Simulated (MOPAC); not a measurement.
# Run report: CH4BrNOSi, energy and gradient calculation

The run: energy and gradient calculation of CH4BrNOSi, SMILES N[SiH]1OC1Br. Method and program: PM7, closed shell, dispersion built in (MOPAC 23.2.5).

The geometry: force field.

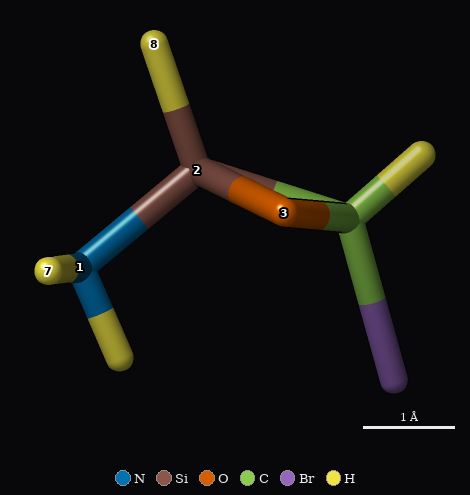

**Figure 1.** The input geometry (stick view, seen at a tilt; atoms are numbered from 1 in the order of the input).

Input file (job.mop):
```
PM7 1SCF DISP GRADIENTS BONDS AUX(PRECISION=9) THREADS=1
CH4BrNOSi, PM7

N 1.212800 1 1.027300 1 0.553500 1
Si 0.675600 1 -0.330100 1 -0.271600 1
O -0.631200 1 -0.824700 1 0.639100 1
C -1.025300 1 -0.581900 1 -0.657300 1
Br -2.204300 1 0.926200 1 -0.890600 1
H 0.382300 1 1.740500 1 0.526900 1
H 1.298300 1 0.829900 1 1.527800 1
H 1.708400 1 -1.403600 1 -0.213000 1
H -1.328000 1 -1.430000 1 -1.231900 1
```

Command:
```bash
mopac job.mop
```

The program's output:
```
MOPAC v23.2.5
PM7 CALCULATION RESULTS

 *  PM7        - The PM7 Hamiltonian to be used
 *  1SCF       - DO 1 SCF AND THEN STOP
 *  THREADS=1  - MULTI-THREADING NOT USED
 *  AUX        - OUTPUT AUXILIARY INFORMATION
 *  GRADIENTS  - ALL GRADIENTS TO BE PRINTED
 *  DISP       - PRINT DISPERSION AND HYDROGEN BOND ENERGIES
 *  BONDS      - FINAL BOND-ORDER MATRIX TO BE PRINTED
PM7 1SCF DISP GRADIENTS BONDS AUX(PRECISION=9) THREADS=1
 CH4BrNOSi, PM7

   ATOM   CHEMICAL          X               Y               Z
  NUMBER   SYMBOL      (ANGSTROMS)     (ANGSTROMS)     (ANGSTROMS)

     1       N          1.21280000  *   1.02730000  *   0.55350000  *
     2      Si          0.67560000  *  -0.33010000  *  -0.27160000  *
     3       O         -0.63120000  *  -0.82470000  *   0.63910000  *
     4       C         -1.02530000  *  -0.58190000  *  -0.65730000  *
     5      Br         -2.20430000  *   0.92620000  *  -0.89060000  *
     6       H          0.38230000  *   1.74050000  *   0.52690000  *
     7       H          1.29830000  *   0.82990000  *   1.52780000  *
     8       H          1.70840000  *  -1.40360000  *  -0.21300000  *
     9       H         -1.32800000  *  -1.43000000  *  -1.23190000  *

          CARTESIAN COORDINATES

    NO.       ATOM           X           Y           Z

     1         N          1.2128      1.0273      0.5535
     2        Si          0.6756     -0.3301     -0.2716
     3         O         -0.6312     -0.8247      0.6391
     4         C         -1.0253     -0.5819     -0.6573
     5        Br         -2.2043      0.9262     -0.8906
     6         H          0.3823      1.7405      0.5269
     7         H          1.2983      0.8299      1.5278
     8         H          1.7084     -1.4036     -0.2130
     9         H         -1.3280     -1.4300     -1.2319

           Empirical Formula: C H4 N O Si Br  =     9 atoms

      MOLECULAR POINT GROUP   :   C1

      RHF CALCULATION, NO. OF DOUBLY OCCUPIED LEVELS = 15

 -------------------------------------------------------------------------------
 PM7 1SCF DISP GRADIENTS BONDS AUX(PRECISION=9) THREADS=1
 CH4BrNOSi, PM7

     1SCF WAS SPECIFIED, SO BFGS WAS NOT USED
     SCF FIELD WAS ACHIEVED

                              PM7 CALCULATION

          FINAL HEAT OF FORMATION =        -32.92785 KCAL/MOL =    -137.77011 KJ/MOL

          TOTAL ENERGY            =     -22647.13516 KCAL/MOL = ELECTRONIC ENERGY + CORE-CORE REPULSION
          ENERGY OF ATOMS         =      22614.63894 KCAL/MOL
                              SUM =        -32.49622 KCAL/MOL
          DISPERSION ENERGY       =         -0.43163 KCAL/MOL
                              SUM =        -32.92785 KCAL/MOL = FINAL HEAT OF FORMATION

          TOTAL ENERGY            =       -982.07273 EV
          ELECTRONIC ENERGY       =      -3053.18159 EV
          CORE-CORE REPULSION     =       2071.10886 EV
          COSMO AREA              =        130.15 SQUARE ANGSTROMS
          COSMO VOLUME            =        124.03 CUBIC ANGSTROMS

          GRADIENT NORM           =        141.56689          =       47.18896 PER ATOM
          IONIZATION POTENTIAL    =          9.963731 EV
          HOMO LUMO ENERGIES (EV) =         -9.964 -0.867
          NO. OF FILLED LEVELS    =         15
          MOLECULAR WEIGHT        =        154.0382         POINT GROUP:  C1

          MOLECULAR DIMENSIONS (Angstroms)

            Atom       Atom       Distance
            H     8   Br     5     4.60395
            H     9    H     7     4.16976
            O     3    H     6     1.71277

          SCF CALCULATIONS        =          1

          WALL-CLOCK TIME         =      0.020 SECONDS
          COMPUTATION TIME        =      0.018 SECONDS

          LARGEST ATOMIC GRADIENTS

          Atom     Label                     Cartesian Gradients           Cartesian Coordinates       |Gradient|
                                           X          Y          Z        X          Y          Z

             1       N                  18.533    -84.474     -4.419    1.21280    1.02730    0.55350     86.596
             2      Si                 -31.162     78.373    -10.172    0.67560   -0.33010   -0.27160     84.952
             4       C                   3.759    -12.417     28.780   -1.02530   -0.58190   -0.65730     31.569
             3       O                  15.969     18.238    -19.062   -0.63120   -0.82470    0.63910     30.838
             9       H                  20.257     19.359     12.772   -1.32800   -1.43000   -1.23190     30.794
             7       H                 -17.463     -0.815    -25.127    1.29830    0.82990    1.52780     30.610
             6       H                 -28.722      1.271      0.271    0.38230    1.74050    0.52690     28.751
             8       H                   8.408    -12.823     16.649    1.70840   -1.40360   -0.21300     22.634
             5      Br                  10.420     -6.712      0.308   -2.20430    0.92620   -0.89060     12.398

       FINAL  POINT  AND  DERIVATIVES

   PARAMETER     ATOM    TYPE            VALUE        GRADIENT
      1          1  N    CARTESIAN X     1.212800     18.533344  KCAL/ANGSTROM
      2          1  N    CARTESIAN Y     1.027300    -84.473905  KCAL/ANGSTROM
      3          1  N    CARTESIAN Z     0.553500     -4.419314  KCAL/ANGSTROM
      4          2 Si    CARTESIAN X     0.675600    -31.161997  KCAL/ANGSTROM
      5          2 Si    CARTESIAN Y    -0.330100     78.372581  KCAL/ANGSTROM
      6          2 Si    CARTESIAN Z    -0.271600    -10.171954  KCAL/ANGSTROM
      7          3  O    CARTESIAN X    -0.631200     15.969301  KCAL/ANGSTROM
      8          3  O    CARTESIAN Y    -0.824700     18.237518  KCAL/ANGSTROM
      9          3  O    CARTESIAN Z     0.639100    -19.062370  KCAL/ANGSTROM
     10          4  C    CARTESIAN X    -1.025300      3.758960  KCAL/ANGSTROM
     11          4  C    CARTESIAN Y    -0.581900    -12.417018  KCAL/ANGSTROM
     12          4  C    CARTESIAN Z    -0.657300     28.780364  KCAL/ANGSTROM
     13          5 Br    CARTESIAN X    -2.204300     10.419789  KCAL/ANGSTROM
     14          5 Br    CARTESIAN Y     0.926200     -6.711611  KCAL/ANGSTROM
     15          5 Br    CARTESIAN Z    -0.890600      0.308011  KCAL/ANGSTROM
     16          6  H    CARTESIAN X     0.382300    -28.721621  KCAL/ANGSTROM
     17          6  H    CARTESIAN Y     1.740500      1.271047  KCAL/ANGSTROM
     18          6  H    CARTESIAN Z     0.526900      0.271296  KCAL/ANGSTROM
     19          7  H    CARTESIAN X     1.298300    -17.463374  KCAL/ANGSTROM
     20          7  H    CARTESIAN Y     0.829900     -0.815452  KCAL/ANGSTROM
     21          7  H    CARTESIAN Z     1.527800    -25.127006  KCAL/ANGSTROM
     22          8  H    CARTESIAN X     1.708400      8.408450  KCAL/ANGSTROM
     23          8  H    CARTESIAN Y    -1.403600    -12.822627  KCAL/ANGSTROM
     24          8  H    CARTESIAN Z    -0.213000     16.648684  KCAL/ANGSTROM
     25          9  H    CARTESIAN X    -1.328000     20.257147  KCAL/ANGSTROM
     26          9  H    CARTESIAN Y    -1.430000     19.359465  KCAL/ANGSTROM
     27          9  H    CARTESIAN Z    -1.231900     12.772288  KCAL/ANGSTROM

   ATOM   CHEMICAL          X               Y               Z
  NUMBER   SYMBOL      (ANGSTROMS)     (ANGSTROMS)     (ANGSTROMS)

     1       N          1.21280000  *   1.02730000  *   0.55350000  *
     2      Si          0.67560000  *  -0.33010000  *  -0.27160000  *
     3       O         -0.63120000  *  -0.82470000  *   0.63910000  *
     4       C         -1.02530000  *  -0.58190000  *  -0.65730000  *
     5      Br         -2.20430000  *   0.92620000  *  -0.89060000  *
     6       H          0.38230000  *   1.74050000  *   0.52690000  *
     7       H          1.29830000  *   0.82990000  *   1.52780000  *
     8       H          1.70840000  *  -1.40360000  *  -0.21300000  *
     9       H         -1.32800000  *  -1.43000000  *  -1.23190000  *

                             CARTESIAN COORDINATES

   1    N        1.212800000     1.027300000     0.553500000
   2   Si        0.675600000    -0.330100000    -0.271600000
   3    O       -0.631200000    -0.824700000     0.639100000
   4    C       -1.025300000    -0.581900000    -0.657300000
   5   Br       -2.204300000     0.926200000    -0.890600000
   6    H        0.382300000     1.740500000     0.526900000
   7    H        1.298300000     0.829900000     1.527800000
   8    H        1.708400000    -1.403600000    -0.213000000
   9    H       -1.328000000    -1.430000000    -1.231900000

           Empirical Formula: C H4 N O Si Br  =     9 atoms

      MOLECULAR POINT GROUP   :   C1

                  EIGENVALUES
 -36.26330 -32.71308 -26.25587 -22.89530 -17.50328 -16.97678 -16.17463 -15.47666
 -15.38040 -13.47657 -12.13766 -11.42961 -10.80922 -10.61479  -9.96373  -0.86724
   0.20286   0.82206   1.55208   2.58981   4.49662   4.72562   6.06123   7.01551
  21.49210  21.83880  22.37277  22.83041  23.25991 255.98145 256.02791 256.08347
 256.78433 256.79487

              NET ATOMIC CHARGES AND DIPOLE CONTRIBUTIONS

  ATOM NO.   TYPE          CHARGE      No. of ELECS.   s-Pop       p-Pop       d-Pop
    1          N          -0.635568        5.6356     1.62437     4.01120
    2         Si           0.238218        3.7618     0.78533     2.68644     0.29000
    3          O          -0.396303        6.3963     1.83998     4.55632
    4          C           0.029966        3.9700     1.09975     2.87028
    5         Br          -0.075792        7.0758     1.95428     5.11761     0.00390
    6          H           0.272638        0.7274     0.72736
    7          H           0.278078        0.7219     0.72192
    8          H           0.111545        0.8885     0.88845
    9          H           0.177217        0.8228     0.82278
 DIPOLE           X         Y         Z       TOTAL
 POINT-CHG.     0.947    -0.946    -1.420     1.951
 HYBRID        -0.932     0.446     0.728     1.264
 SUM            0.015    -0.501    -0.691     0.853

          ATOMIC ORBITAL ELECTRON POPULATIONS

     Atom    s        px        py        pz      x^2-y^2     xz        z^2       yz        xy
    1  N   1.62437   1.45447   1.30786   1.24887
    2 Si   0.78533   0.81645   0.88316   0.98684   0.05745   0.06100   0.04271   0.03716   0.09168
    3  O   1.83998   1.45175   1.84863   1.25594
    4  C   1.09975   0.99902   0.98516   0.88610
    5 Br   1.95428   1.65983   1.49064   1.96714   0.00091   0.00037   0.00059   0.00041   0.00162
    6  H   0.72736
    7  H   0.72192
    8  H   0.88845
    9  H   0.82278

          BONDING CONTRIBUTION OF EACH M.O.

  1.4110  1.4198  0.7665  0.9292  1.6220  1.5852  1.7689  1.4055  1.8077  1.8234
  1.1064  1.0587  0.2694  0.3175  0.7673 -2.0331 -2.0235 -1.7305 -1.9466 -1.8742
 -1.8208 -1.9268 -1.8198 -1.7446 -0.1151 -0.1673 -0.2187 -0.3153 -0.3111 -0.0058
 -0.0028 -0.0020 -0.0001 -0.0003

            (VALENCIES)   BOND ORDERS

     1  N     (2.982)     2 Si 1.139     6  H 0.877     7  H 0.877     3  O 0.053     8  H 0.016     4  C 0.014

     2 Si     (4.204)     1  N 1.139     4  C 1.019     3  O 0.958     8  H 0.952     5 Br 0.046     6  H 0.037
                          7  H 0.035     9  H 0.020

     3  O     (2.101)     4  C 1.003     2 Si 0.958     5 Br 0.062     1  N 0.053     9  H 0.012

     4  C     (3.909)     2 Si 1.019     3  O 1.003     5 Br 0.934     9  H 0.928     1  N 0.014

     5 Br     (1.058)     4  C 0.934     3  O 0.062     2 Si 0.046

     6  H     (0.926)     1  N 0.877     2 Si 0.037

     7  H     (0.923)     1  N 0.877     2 Si 0.035

     8  H     (0.988)     2 Si 0.952     1  N 0.016

     9  H     (0.969)     4  C 0.928     2 Si 0.020     3  O 0.012

 *                    *
 * JOB ENDED NORMALLY *
 *                    *

 TOTAL JOB TIME:             0.03 SECONDS

 == MOPAC DONE ==
```

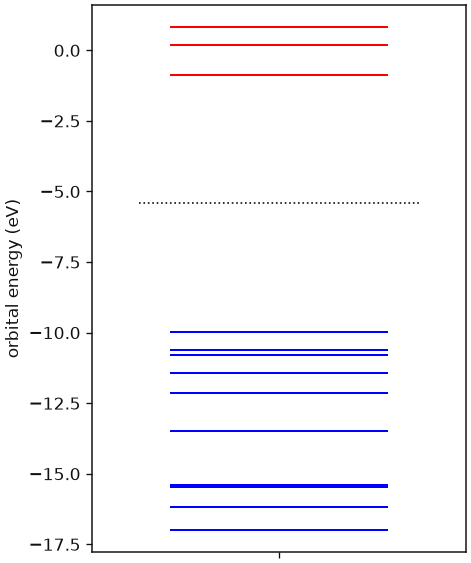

**Figure 2.** Orbital energies near the frontier; the dotted line parts filled from empty levels, and levels within 0.02 eV of each other stand side by side. Highest filled −9.96 eV, lowest empty −0.87 eV, 9.09 eV apart.

Key numbers:

| quantity | value |
| --- | --- |
| outcome | converged |
| total energy | −36.090507 hartree |
| dispersion energy | −0.000688 hartree |
| heat of formation | −32.93 kcal/mol |
| basis functions | 34 |
| largest force | 3.755 eV/Å |
| HOMO | −9.96 eV |
| LUMO | −0.87 eV |
| dipole moment | 0.85 D |
| hardware | 1 thread of Arm Neoverse N1, 16 GiB of memory available, shared host |
| peak memory | 0.073 GiB |

Notes:

MOPAC's energies along a path are heats of formation.
